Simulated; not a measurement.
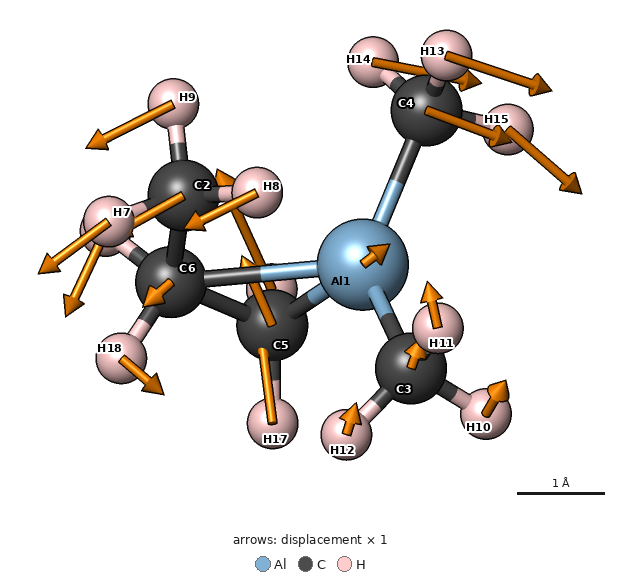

A relaxation of C5H13Al (started from a transition state, displaced along its imaginary mode). The starting structure is drawn; orange arrows show the displacements, at their true length. The two geometries are superimposed by the best rigid fit.

A ball-and-stick model, seen at a tilt.

Method: RKS PBE0-D4/def2-TZVP. (force threshold 0.005 eV/Å; at most 200 steps)

Q: Which element moves most?

A: Hydrogen: up to 1.80 Å, against 1.15 Å for carbon.

Q: Describe the change and its energy.

A: The atom that moves furthest after the best rigid fit is an H atom (1.80 Å). By element the largest moves are H 1.80 Å, C 1.15 Å, Al 0.42 Å. Among the contacts that change: Al–C 2.397 → 3.428 Å, Al–H 2.236 → 2.997 Å, Al–C 2.256 → 2.979 Å, Al–C 1.778 → 1.969 Å. Bond angles that change, for instance: Al–C–C 85.1° → 116.3°, C–C–H 127.6° → 111.2°, C–C–C 125.3° → 112.4°. Among other motions, groups turn about Al–C by about 70°, C–C by about 55°, Al–C by about 40°. After 37 accepted moves (41 points after the start) the energy has fallen by 124.3 kJ/mol. The largest force component goes from 4.2 to 0.0043 eV/Å. The line search rejected the trial steps at points 23, 29, 38, 39 of the run, counted from 0. The forces were under the threshold at step 27 (counted from 0), but the run went on from there.

Cost: the PBE0-D4/def2-TZVP run behind this (19 atoms in its input) took 55 s (wall time) on one NVIDIA H100 GPU, with 4 threads of AMD EPYC 7R13. The command was `dft run in.yaml --threads 4 --pin off --events-out ev --progress --plain --max-ram 46080MiB --backend cuda --devices 0, --max-vram 37GiB`. The host and GPU were shared, and the program was a development build.
